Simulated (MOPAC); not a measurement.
## Run report: SiN₂H₄F, geometry relaxation (part 1 of 2)

- system: SiN₂H₄F, multiplicity 2
- method: MNDOD, ROHF, COSMO solvent thf (MOPAC 23.2.5)

The run did not end well. The atoms were displaced at random from an optimised geometry.

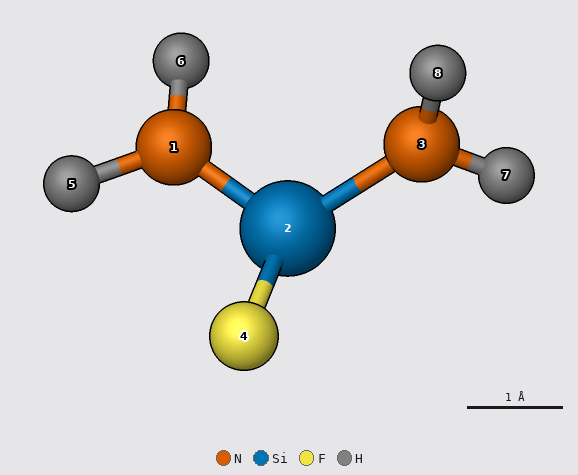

**Figure 1.** The input geometry (ball-and-stick view, seen at a tilt; atoms are numbered from 1 in the order of the input).

**Input file (input.mop)**
```
MNDOD LBFGS EPS=7.43 RHF OPEN(1,1) CYCLES=200 DOUBLET AUX(PRECISION=9) THREADS=1


N    0.000000  1    0.000000  1    0.000000  1     0   0   0
Si   1.485783  1    0.000000  1    0.000000  1     1   0   0
N    1.739945  1  113.605365  1    0.000000  1     2   1   0
F    1.636380  1  105.148157  1  123.966630  1     2   1   3
H    1.158093  1  122.488998  1  211.396968  1     1   2   3
H    1.054708  1  120.274604  1   45.320795  1     1   2   3
H    0.971795  1  120.770163  1  206.949153  1     3   2   1
H    1.040500  1  133.840836  1   44.970787  1     3   2   1
```

**File mol.sdf**
```

     RDKit          3D

  8  7  0  0  0  0  0  0  0  0999 V2000
   -0.7054    1.0438   -0.4175 N   0  0  0  0  0  0  0  0  0  0  0  0
    0.3828    0.0389   -0.5339 Si  0  0  0  0  0  3  0  0  0  0  0  0
    0.6805   -0.8394    0.9383 N   0  0  0  0  0  0  0  0  0  0  0  0
   -0.0610   -0.9301   -1.7756 F   0  0  0  0  0  0  0  0  0  0  0  0
   -1.3896    1.3258   -1.3083 H   0  0  0  0  0  0  0  0  0  0  0  0
   -0.7478    1.6874    0.4170 H   0  0  0  0  0  0  0  0  0  0  0  0
    1.5575   -1.2141    1.1250 H   0  0  0  0  0  0  0  0  0  0  0  0
    0.0650   -1.2949    1.6428 H   0  0  0  0  0  0  0  0  0  0  0  0
  2  1  1  0
  3  2  1  0
  4  2  1  0
  5  1  1  0
  6  1  1  0
  7  3  1  0
  8  3  1  0
M  RAD  1   2   2
M  END
$$$$
```

Machine: 1 thread of Arm Neoverse N1, 54 GiB of memory available, shared host.

Launch command:
```bash
obabel mol.sdf -omopin -xk "MNDOD LBFGS EPS=7.43 RHF OPEN(1,1) CYCLES=200 DOUBLET AUX(PRECISION=9) THREADS=1" -O input.mop
mopac input.mop
```

**What the program printed**
```
MOPAC v23.2.5
MNDOD CALCULATION RESULTS

 *  MNDOD      - The MNDOD Hamiltonian to be used
 *  DOUBLET    - SPIN STATE DEFINED AS A DOUBLET
 *  RHF        - RESTRICTED HARTREE-FOCK CALCULATION
 *  OPEN(M,N)  - THERE ARE 1 ELECTRONS IN 1 LEVELS
 *  EPS=7.43   - USE COSMO IMPLICIT SOLVATION MODEL
 *  LBFGS      - USE THE LBFGS GEOMETRY OPTIMIZER
 *  THREADS=1  - MULTI-THREADING NOT USED
 *  CYCLES=    - DO A MAXIMUM OF 200 STEPS
 *  AUX        - OUTPUT AUXILIARY INFORMATION
MNDOD LBFGS EPS=7.43 RHF OPEN(1,1) CYCLES=200 DOUBLET AUX(PRECISION=9) THREADS=1

  ATOM    CHEMICAL      BOND LENGTH      BOND ANGLE     TWIST ANGLE
 NUMBER    SYMBOL       (ANGSTROMS)      (DEGREES)       (DEGREES)
   (I)                     NA:I           NB:NA:I       NC:NB:NA:I       NA    NB    NC
     1       N          0.00000000  *    0.0000000  *    0.0000000  *     0     0     0
     2      Si          1.48578300  *    0.0000000  *    0.0000000  *     1     0     0
     3       N          1.73994500  *  113.6053650  *    0.0000000  *     2     1     0
     4       F          1.63638000  *  105.1481570  *  123.9666300  *     2     1     3
     5       H          1.15809300  *  122.4889980  * -148.6030320  *     1     2     3
     6       H          1.05470800  *  120.2746040  *   45.3207950  *     1     2     3
     7       H          0.97179500  *  120.7701630  * -153.0508470  *     3     2     1
     8       H          1.04050000  *  133.8408360  *   44.9707870  *     3     2     1

          CARTESIAN COORDINATES

    NO.       ATOM           X           Y           Z

     1         N          0.0000      0.0000      0.0000
     2        Si          1.4858      0.0000      0.0000
     3         N          2.1825      1.5944      0.0000
     4         F          1.9134     -0.8825      1.3100
     5         H         -0.6221     -0.8338      0.5089
     6         H         -0.5317      0.6405     -0.6477
     7         H          3.0636      1.7519     -0.3784
     8         H          1.9846      2.4674      0.5304

           Empirical Formula: H4 N2 Si F  =     8 atoms

      MOLECULAR POINT GROUP   :   C1

 DOUBLET STATE CALCULATION

      THERE ARE   12 DOUBLY FILLED LEVELS

      RHF CALCULATION, NO. OF DOUBLY OCCUPIED LEVELS = 12

                       NO. OF SINGLY OCCUPIED LEVELS =    1

          Geometry optimization using L-BFGS
 CYCLE:     1 TIME:   0.027 TIME LEFT:  2.00D  GRAD.:   363.956 HEAT: -46.13066
 CYCLE:     2 TIME:   0.023 TIME LEFT:  2.00D  GRAD.:   357.595 HEAT: -47.44154
 CYCLE:     3 TIME:   0.023 TIME LEFT:  2.00D  GRAD.:    83.478 HEAT: -94.13250
 CYCLE:     4 TIME:   0.027 TIME LEFT:  2.00D  GRAD.:   357.597 HEAT: -47.44241
 CYCLE:     5 TIME:   0.023 TIME LEFT:  2.00D  GRAD.:    83.474 HEAT: -94.13283
 CYCLE:     6 TIME:   0.023 TIME LEFT:  2.00D  GRAD.:    26.309 HEAT: -97.89555
 CYCLE:     7 TIME:   0.027 TIME LEFT:  2.00D  GRAD.:    11.485 HEAT: -98.45247
 CYCLE:     8 TIME:   0.023 TIME LEFT:  2.00D  GRAD.:     8.831 HEAT: -98.67048
 CYCLE:     9 TIME:   0.023 TIME LEFT:  2.00D  GRAD.:     8.004 HEAT: -98.81122
 CYCLE:    10 TIME:   0.027 TIME LEFT:  2.00D  GRAD.:    12.088 HEAT: -98.89188
 CYCLE:    11 TIME:   0.023 TIME LEFT:  2.00D  GRAD.:     4.032 HEAT: -98.98704
 CYCLE:    12 TIME:   0.023 TIME LEFT:  2.00D  GRAD.:     2.982 HEAT: -99.01733
 CYCLE:    13 TIME:   0.023 TIME LEFT:  2.00D  GRAD.:     2.173 HEAT: -99.02203
 CYCLE:    14 TIME:   0.023 TIME LEFT:  2.00D  GRAD.:     3.254 HEAT: -99.03490
 CYCLE:    15 TIME:   0.023 TIME LEFT:  2.00D  GRAD.:     1.838 HEAT: -99.04241
 CYCLE:    16 TIME:   0.023 TIME LEFT:  2.00D  GRAD.:     1.976 HEAT: -99.04833
 CYCLE:    17 TIME:   0.027 TIME LEFT:  2.00D  GRAD.:     2.245 HEAT: -99.05583
 CYCLE:    18 TIME:   0.023 TIME LEFT:  2.00D  GRAD.:     4.972 HEAT: -99.05529
 CYCLE:    19 TIME:   0.023 TIME LEFT:  2.00D  GRAD.:     3.677 HEAT: -99.08695
 CYCLE:    20 TIME:   0.027 TIME LEFT:  2.00D  GRAD.:     3.233 HEAT: -99.13178
 CYCLE:    21 TIME:   0.023 TIME LEFT:  2.00D  GRAD.:     3.565 HEAT: -99.17856
 CYCLE:    22 TIME:   0.023 TIME LEFT:  2.00D  GRAD.:     4.305 HEAT: -99.22636
 CYCLE:    23 TIME:   0.023 TIME LEFT:  2.00D  GRAD.:     5.492 HEAT: -99.27102
 CYCLE:    24 TIME:   0.023 TIME LEFT:  2.00D  GRAD.:     6.723 HEAT: -99.30806
 CYCLE:    25 TIME:   0.023 TIME LEFT:  2.00D  GRAD.:     8.302 HEAT: -99.33768
 CYCLE:    26 TIME:   0.023 TIME LEFT:  2.00D  GRAD.:    10.059 HEAT: -99.35160
 CYCLE:    27 TIME:   0.023 TIME LEFT:  2.00D  GRAD.:    11.876 HEAT: -99.36760
 CYCLE:    28 TIME:   0.023 TIME LEFT:  2.00D  GRAD.:    36.839 HEAT: -98.70270
 CYCLE:    29 TIME:   0.023 TIME LEFT:  2.00D  GRAD.:    27.300 HEAT: -98.95449
 CYCLE:    30 TIME:   0.023 TIME LEFT:  2.00D  GRAD.:    18.888 HEAT: -99.30313
 CYCLE:    31 TIME:   0.023 TIME LEFT:  2.00D  GRAD.:    13.010 HEAT: -99.40871
 CYCLE:    32 TIME:   0.023 TIME LEFT:  2.00D  GRAD.:     9.974 HEAT: -99.49411
 CYCLE:    33 TIME:   0.023 TIME LEFT:  2.00D  GRAD.:    14.666 HEAT: -99.34878
 CYCLE:    34 TIME:   0.023 TIME LEFT:  2.00D  GRAD.:    10.551 HEAT: -99.47088
 CYCLE:    35 TIME:   0.023 TIME LEFT:  2.00D  GRAD.:    55.104 HEAT: -97.84183
 CYCLE:    36 TIME:   0.023 TIME LEFT:  2.00D  GRAD.:    21.602 HEAT: -99.29677
 CYCLE:    37 TIME:   0.023 TIME LEFT:  2.00D  GRAD.:    43.225 HEAT: -98.32567
 CYCLE:    38 TIME:   0.023 TIME LEFT:  2.00D  GRAD.:     8.744 HEAT: -99.50661
 CYCLE:    39 TIME:   0.023 TIME LEFT:  2.00D  GRAD.:   165.326 HEAT: -88.02033
 CYCLE:    40 TIME:   0.023 TIME LEFT:  2.00D  GRAD.:    40.800 HEAT: -98.16539
 CYCLE:    41 TIME:   0.023 TIME LEFT:  2.00D  GRAD.:   140.048 HEAT: -88.00337
 CYCLE:    42 TIME:   0.023 TIME LEFT:  2.00D  GRAD.:    46.638 HEAT: -97.94662
 CYCLE:    43 TIME:   0.023 TIME LEFT:  2.00D  GRAD.:    28.524 HEAT: -98.44542
 CYCLE:    44 TIME:   0.027 TIME LEFT:  2.00D  GRAD.:    49.541 HEAT: -98.08425
 CYCLE:    45 TIME:   0.023 TIME LEFT:  2.00D  GRAD.:   187.596 HEAT: -76.05858
 CYCLE:    46 TIME:   0.023 TIME LEFT:  2.00D  GRAD.:   465.527 HEAT: -22.97145
 CYCLE:    47 TIME:   0.023 TIME LEFT:  2.00D  GRAD.:   404.906 HEAT: -35.44355
 CYCLE:    48 TIME:   0.027 TIME LEFT:  2.00D  GRAD.:   245.706 HEAT: -61.75998
 CYCLE:    49 TIME:   0.023 TIME LEFT:  2.00D  GRAD.:   148.489 HEAT: -85.44613
 CYCLE:    50 TIME:   0.023 TIME LEFT:  2.00D  GRAD.:    78.444 HEAT: -94.95776
 CYCLE:    51 TIME:   0.027 TIME LEFT:  2.00D  GRAD.:   183.721 HEAT: -84.45210
 CYCLE:    52 TIME:   0.023 TIME LEFT:  2.00D  GRAD.:    32.629 HEAT: -98.69526
 CYCLE:    53 TIME:   0.023 TIME LEFT:  2.00D  GRAD.:   273.424 HEAT: -70.30963
 CYCLE:    54 TIME:   0.023 TIME LEFT:  2.00D  GRAD.:   177.160 HEAT: -86.32031
 CYCLE:    55 TIME:   0.023 TIME LEFT:  2.00D  GRAD.:   113.723 HEAT: -93.04225
 CYCLE:    56 TIME:   0.027 TIME LEFT:  2.00D  GRAD.:    56.360 HEAT: -96.46523
 CYCLE:    57 TIME:   0.023 TIME LEFT:  2.00D  GRAD.:    55.977 HEAT: -97.50382
 CYCLE:    58 TIME:   0.023 TIME LEFT:  2.00D  GRAD.:    70.877 HEAT: -95.22974
 CYCLE:    59 TIME:   0.023 TIME LEFT:  2.00D  GRAD.:   141.677 HEAT: -84.33836
 CYCLE:    60 TIME:   0.027 TIME LEFT:  2.00D  GRAD.:   101.728 HEAT: -91.82197
 CYCLE:    61 TIME:   0.023 TIME LEFT:  2.00D  GRAD.:    77.612 HEAT: -96.18817
 CYCLE:    62 TIME:   0.023 TIME LEFT:  2.00D  GRAD.:    37.567 HEAT: -98.68045
 CYCLE:    63 TIME:   0.023 TIME LEFT:  2.00D  GRAD.:   192.548 HEAT: -83.69046
 CYCLE:    64 TIME:   0.027 TIME LEFT:  2.00D  GRAD.:    63.213 HEAT: -97.34221
 CYCLE:    65 TIME:   0.023 TIME LEFT:  2.00D  GRAD.:   186.014 HEAT: -77.23033
 CYCLE:    66 TIME:   0.023 TIME LEFT:  2.00D  GRAD.:    62.110 HEAT: -96.90896
 CYCLE:    67 TIME:   0.023 TIME LEFT:  2.00D  GRAD.:    69.694 HEAT: -96.15609
 CYCLE:    68 TIME:   0.023 TIME LEFT:  2.00D  GRAD.:    22.291 HEAT: -99.10604

           HEAT OF FORMATION IS ESSENTIALLY STATIONARY

          CURRENT BEST VALUE OF HEAT OF FORMATION =    -99.506604

 MNDOD LBFGS EPS=7.43 RHF OPEN(1,1) CYCLES=200 DOUBLET AUX(PRECISION=9) THREADS=1

  N    -0.00012342 +1   -0.0000577 +1    0.0000599 +1     0     0     0
 Si     1.75014067 +1    0.0000000 +1    0.0000000 +1     1     0     0
  N     1.74378376 +1  114.2673951 +1    0.0000000 +1     2     1     0
  F     1.69953501 +1  112.1794126 +1  126.5103553 +1     2     1     3
  H     1.00079587 +1  122.4176334 +1 -177.7158446 +1     1     2     3
  H     0.99936147 +1  125.1535463 +1   16.5624189 +1     1     2     3
  H     1.00949477 +1  123.6948072 +1  150.4376002 +1     3     2     1
  H     1.00198986 +1  125.4793114 +1  -20.7640035 +1     3     2     1

 -------------------------------------------------------------------------------
 MNDOD LBFGS EPS=7.43 RHF OPEN(1,1) CYCLES=200 DOUBLET AUX(PRECISION=9) THREADS=1

     HERBERTS TEST WAS SATISFIED IN BFGS
     SCF FIELD WAS ACHIEVED

                              MNDOD CALCULATION

          FINAL HEAT OF FORMATION =        -99.50660 KCAL/MOL =    -416.33563 KJ/MOL
          VAN DER WAALS AREA      =        106.87 SQUARE ANGSTROMS

          DIELECTRIC ENERGY       =         -0.15947 EV
          COSMO AREA              =        106.87 SQUARE ANGSTROMS
          COSMO VOLUME            =         93.27 CUBIC ANGSTROMS

          GRADIENT NORM           =          8.74437          =       3.09160 PER ATOM
  TO REDUCE GNORM FURTHER, TRY ADDING KEYWORD 'NOANCI' AND RE-RUN THE JOB
          IONIZATION POTENTIAL    =          8.264137 EV          STATE:   1 DOUBLET A
          HOMO (SOMO) LUMO (EV)   =      -10.951 ( -4.032)  2.481
          NO. OF FILLED LEVELS    =         12
          AND NO. OF OPEN LEVELS  =          1
          MOLECULAR WEIGHT        =         79.1289         POINT GROUP:  C1

          MOLECULAR DIMENSIONS (Angstroms)

            Atom       Atom       Distance
            H     7    H     5     4.72681
            F     4    H     8     3.43917
            H     6   Si     2     0.85368

          SCF CALCULATIONS        =         71

          WALL-CLOCK TIME         =      1.680 SECONDS
          COMPUTATION TIME        =      1.681 SECONDS

       FINAL  POINT  AND  DERIVATIVES

   PARAMETER     ATOM    TYPE            VALUE        GRADIENT
      1          1  N    CARTESIAN X    -0.000123     -0.000075  KCAL/ANGSTROM
      2          1  N    CARTESIAN Y    -0.000058     -0.000058  KCAL/ANGSTROM
      3          1  N    CARTESIAN Z     0.000060      0.000001  KCAL/ANGSTROM
      4          2 Si    BOND            1.750141      1.365450  KCAL/ANGSTROM
      5          2 Si    ANGLE           0.000000      0.000000  KCAL/RADIAN
      6          2 Si    DIHEDRAL        0.000000      0.000000  KCAL/RADIAN
      7          3  N    BOND            1.743784     -0.569847  KCAL/ANGSTROM
      8          3  N    ANGLE         114.267395      1.337996  KCAL/RADIAN
      9          3  N    DIHEDRAL        0.000000      0.000000  KCAL/RADIAN
     10          4  F    BOND            1.699535      0.585572  KCAL/ANGSTROM
     11          4  F    ANGLE         112.179413      1.551946  KCAL/RADIAN
     12          4  F    DIHEDRAL      126.510355     -0.698473  KCAL/RADIAN
     13          5  H    BOND            1.000796     -1.180757  KCAL/ANGSTROM
     14          5  H    ANGLE         122.417633     -0.505953  KCAL/RADIAN
     15          5  H    DIHEDRAL      182.284155     -0.033197  KCAL/RADIAN
     16          6  H    BOND            0.999361     -1.040578  KCAL/ANGSTROM
     17          6  H    ANGLE         125.153546      0.066067  KCAL/RADIAN
     18          6  H    DIHEDRAL       16.562419     -0.124805  KCAL/RADIAN
     19          7  H    BOND            1.009495      7.663960  KCAL/ANGSTROM
     20          7  H    ANGLE         123.694807      1.469330  KCAL/RADIAN
     21          7  H    DIHEDRAL      150.437600     -0.554189  KCAL/RADIAN
     22          8  H    BOND            1.001990      1.695892  KCAL/ANGSTROM
     23          8  H    ANGLE         125.479311      1.362879  KCAL/RADIAN
     24          8  H    DIHEDRAL      -20.764003      0.745301  KCAL/RADIAN

  ATOM    CHEMICAL      BOND LENGTH      BOND ANGLE     TWIST ANGLE
 NUMBER    SYMBOL       (ANGSTROMS)      (DEGREES)       (DEGREES)
   (I)                     NA:I           NB:NA:I       NC:NB:NA:I       NA    NB    NC
     1       N         -0.00012342  *   -0.0000577  *    0.0000599  *     0     0     0
     2      Si          1.75014067  *    0.0000000  *    0.0000000  *     1     0     0
     3       N          1.74378376  *  114.2673951  *    0.0000000  *     2     1     0
     4       F          1.69953501  *  112.1794126  *  126.5103553  *     2     1     3
     5       H          1.00079587  *  122.4176334  * -177.7158446  *     1     2     3
     6       H          0.99936147  *  125.1535463  *   16.5624189  *     1     2     3
     7       H          1.00949477  *  123.6948072  *  150.4376002  *     3     2     1
     8       H          1.00198986  *  125.4793114  *  -20.7640035  *     3     2     1

                             CARTESIAN COORDINATES

   1    N       -0.000123421    -0.000057661     0.000059883
   2   Si        1.750017250    -0.000057661     0.000059883
   3    N        2.466704785     1.589640674     0.000059883
   4    F        2.391605452    -0.936406562     1.264984614
   5    H       -0.536636700    -0.844221228     0.033731175
   6    H       -0.575525388     0.783130996    -0.232859547
   7    H        3.362887129     1.799931970     0.414444340
   8    H        2.010192488     2.433384611    -0.289208788

           Empirical Formula: H4 N2 Si F  =     8 atoms

      MOLECULAR POINT GROUP   :   C1

                  EIGENVALUES
 -43.96568 -32.84679 -32.78224 -18.23114 -18.00166 -17.56746 -16.24893 -16.04293
 -15.71464 -15.09349 -11.53261 -10.95146  -4.03238   2.48121   2.87804   3.36325
   5.70011   5.74880   6.38823   6.52590  13.61638  13.81848  13.84882  15.07765
  16.26838

              NET ATOMIC CHARGES AND DIPOLE CONTRIBUTIONS

  ATOM NO.   TYPE          CHARGE      No. of ELECS.   s-Pop       p-Pop       d-Pop
    1          N          -0.546172        5.5462     1.50522     4.04096
    2         Si           0.678955        3.3210     1.15680     1.65437     0.50987
    3          N          -0.552944        5.5529     1.50430     4.04864
    4          F          -0.318553        7.3186     1.83356     5.48499
    5          H           0.183841        0.8162     0.81616
    6          H           0.183980        0.8160     0.81602
    7          H           0.186753        0.8132     0.81325
    8          H           0.184140        0.8159     0.81586
 DIPOLE           X         Y         Z       TOTAL
 POINT-CHG.    -0.691     0.924    -1.996     2.305
 HYBRID        -0.656     0.937     0.732     1.358
 SUM           -1.347     1.861    -1.263     2.622

          ATOMIC ORBITAL ELECTRON POPULATIONS

     Atom    s        px        py        pz      x^2-y^2     xz        z^2       yz        xy
    1  N   1.50522   1.16832   1.08835   1.78429
    2 Si   1.15680   0.52601   0.52136   0.60700   0.10608   0.11820   0.07914   0.10935   0.09710
    3  N   1.50430   1.21592   1.15484   1.67788
    4  F   1.83356   1.87359   1.83845   1.77295
    5  H   0.81616
    6  H   0.81602
    7  H   0.81325
    8  H   0.81586

 *                    *
 * JOB ENDED NORMALLY *
 *                    *

 TOTAL JOB TIME:             1.68 SECONDS

 == MOPAC DONE ==
```

**Trajectory as extended XYZ (Å, eV, eV/Å), 68 frames, from step=0 to step=67**
```
8
Properties=species:S:1:pos:R:3 step=0 energy=-2.00041
N     0.0000    0.0000    0.0000
Si    1.4858    0.0000    0.0000
N     2.1825    1.5944    0.0000
F     1.9134   -0.8825    1.3100
H    -0.6221   -0.8338    0.5089
H    -0.5317    0.6405   -0.6477
H     3.0636    1.7519   -0.3784
H     1.9846    2.4674    0.5304
8
Properties=species:S:1:pos:R:3 step=1 energy=-2.05726
N     0.0000    0.0000    0.0000
Si    1.4891    0.0000    0.0000
N     2.1861    1.5945    0.0000
F     1.9173   -0.8830    1.3105
H    -0.6217   -0.8330    0.5084
H    -0.5317    0.6402   -0.6474
H     3.0675    1.7519   -0.3786
H     1.9881    2.4671    0.5303
8
Properties=species:S:1:pos:R:3 step=2 energy=-4.08197
N     0.0000    0.0000    0.0000
Si    1.6687    0.0000    0.0000
N     2.3792    1.6010    0.0000
F     2.1353   -0.9201    1.3428
H    -0.5753   -0.7489    0.4557
H    -0.5278    0.6082   -0.6165
H     3.2879    1.7490   -0.3937
H     2.1748    2.4380    0.5227
8
Properties=species:S:1:pos:R:3 step=3 energy=-2.05730
N     0.0000    0.0000    0.0000
Si    1.4891    0.0000    0.0000
N     2.1861    1.5945    0.0000
F     1.9173   -0.8830    1.3105
H    -0.6217   -0.8330    0.5084
H    -0.5317    0.6402   -0.6474
H     3.0675    1.7519   -0.3786
H     1.9881    2.4671    0.5303
8
Properties=species:S:1:pos:R:3 step=4 energy=-4.08199
N     0.0000    0.0000    0.0000
Si    1.6687    0.0000    0.0000
N     2.3793    1.6010    0.0000
F     2.1353   -0.9201    1.3428
H    -0.5753   -0.7489    0.4557
H    -0.5278    0.6082   -0.6165
H     3.2879    1.7490   -0.3937
H     2.1748    2.4380    0.5226
8
Properties=species:S:1:pos:R:3 step=5 energy=-4.24515
N     0.0000    0.0000    0.0000
Si    1.7218    0.0000    0.0000
N     2.4338    1.5985    0.0000
F     2.2011   -0.9320    1.3430
H    -0.5532   -0.7085    0.4299
H    -0.5293    0.5949   -0.6040
H     3.3475    1.7385   -0.3990
H     2.2177    2.4200    0.5249
8
Properties=species:S:1:pos:R:3 step=6 energy=-4.26930
N     0.0000    0.0000    0.0000
Si    1.7442    0.0000    0.0000
N     2.4545    1.5956    0.0000
F     2.2300   -0.9387    1.3339
H    -0.5586   -0.7074    0.4282
H    -0.5365    0.5930   -0.6027
H     3.3667    1.7292   -0.4012
H     2.2228    2.4097    0.5326
8
Properties=species:S:1:pos:R:3 step=7 energy=-4.27876
N     0.0000    0.0000    0.0000
Si    1.7531    0.0000    0.0000
N     2.4611    1.5965    0.0000
F     2.2464   -0.9496    1.3225
H    -0.5643   -0.7081    0.4271
H    -0.5419    0.5891   -0.5995
H     3.3723    1.7275   -0.4032
H     2.2097    2.3991    0.5404
8
Properties=species:S:1:pos:R:3 step=8 energy=-4.28486
N     0.0000    0.0000    0.0000
Si    1.7529    0.0000    0.0000
N     2.4567    1.5995    0.0000
F     2.2558   -0.9652    1.3061
H    -0.5661   -0.7071    0.4243
H    -0.5495    0.5882   -0.5991
H     3.3652    1.7351   -0.4024
H     2.1804    2.3887    0.5498
8
Properties=species:S:1:pos:R:3 step=9 energy=-4.28836
N     0.0000    0.0000    0.0000
Si    1.7473    0.0000    0.0000
N     2.4429    1.6036    0.0000
F     2.2654   -0.9894    1.2804
H    -0.5690   -0.7125    0.4240
H    -0.5483    0.5799   -0.5897
H     3.3520    1.7617   -0.3974
H     2.1340    2.3709    0.5583
8
Properties=species:S:1:pos:R:3 step=10 energy=-4.29248
N     0.0000    0.0000    0.0000
Si    1.7441    0.0000    0.0000
N     2.4384    1.6049    0.0000
F     2.2639   -0.9924    1.2778
H    -0.5656   -0.7119    0.4232
H    -0.5524    0.5857   -0.5947
H     3.3452    1.7707   -0.3935
H     2.1262    2.3731    0.5598
8
Properties=species:S:1:pos:R:3 step=11 energy=-4.29380
N     0.0000    0.0000    0.0000
Si    1.7426    0.0000    0.0000
N     2.4354    1.6054    0.0000
F     2.2636   -0.9942    1.2760
H    -0.5628   -0.7123    0.4228
H    -0.5518    0.5877   -0.5955
H     3.3415    1.7806   -0.3893
H     2.1216    2.3741    0.5597
8
Properties=species:S:1:pos:R:3 step=12 energy=-4.29400
N     0.0000    0.0000    0.0000
Si    1.7432    0.0000    0.0000
N     2.4330    1.6062    0.0000
F     2.2668   -0.9974    1.2722
H    -0.5606   -0.7142    0.4224
H    -0.5511    0.5894   -0.5946
H     3.3391    1.7957   -0.3829
H     2.1128    2.3726    0.5598
```
